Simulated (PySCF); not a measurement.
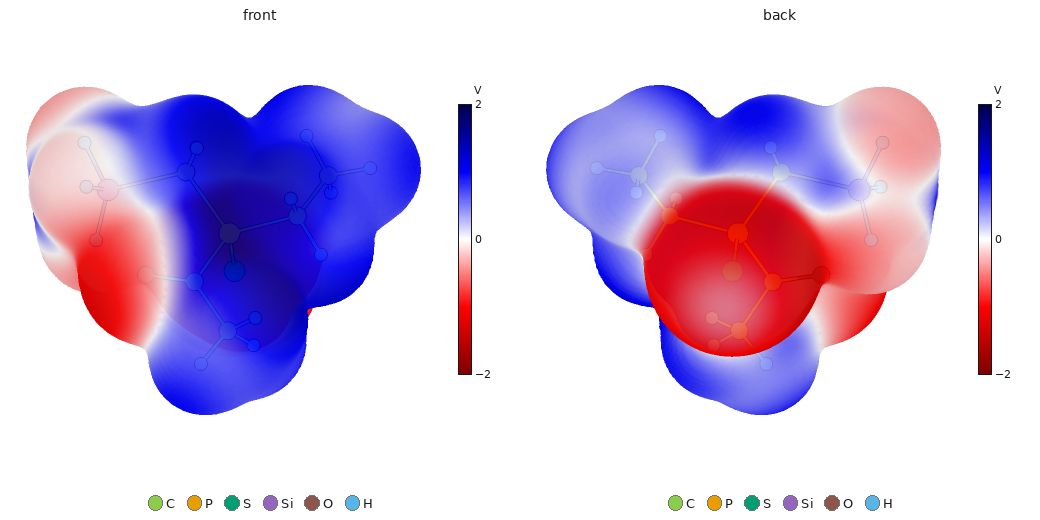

C5H13OPSSi. The electrostatic potential painted on the density surface at 0.002 e/bohr³, seen from the front and from behind; the colour scale runs from red (negative) to blue (positive).

Geometry: GFN2-xTB.

Theory: PBE0/pcSseg-1, SCF density, gas phase, non-relativistic (PySCF).

Input file:

```
{"job": {"kind": "nmr", "xc": "PBE0", "basis": "pcSseg-1"}, "charge": 0, "multiplicity": 1}
C      2.726012     0.003831     0.796827
C      1.654928     0.697429    -0.033137
P     -0.016270     0.074604     0.478287
S     -0.480729     0.459957     2.324135
C     -0.156000    -1.648221    -0.056806
Si    -1.988020    -2.188374    -0.308200
C     -1.246421     0.952277    -0.608057
C     -1.125985     2.440522    -0.669713
O     -2.154127     0.311710    -1.076995
H      3.706603     0.430667     0.596122
H      2.504307     0.125938     1.856732
H      2.761064    -1.061500     0.574791
H      1.798043     0.522766    -1.102768
H      1.671219     1.774481     0.158596
H      0.420358    -1.781215    -0.972706
H      0.300454    -2.249048     0.731318
H     -2.302217    -2.154319    -1.729667
H     -2.895774    -1.500877     0.596713
H     -1.944593    -3.603360     0.102705
H     -0.349128     2.702849    -1.389022
H     -0.828193     2.816810     0.309056
H     -2.065941     2.892458    -0.979845
```

Launched as:

```sh
OMP_NUM_THREADS=1 python probes_run.py task.json out
```

### Where is the surface potential most negative and most positive?

The most negative region (about −1.3 V) lies over S4, the most positive (about +1.6 V) over P3, C7 and H13.

### How polar is the molecule by this calculation?

Its dipole moment is 4.82 D.

Cost: the PBE0/pcSseg-1 NMR shielding run behind this (22 atoms in its input) took 3.8 min on one thread (processor not recorded).
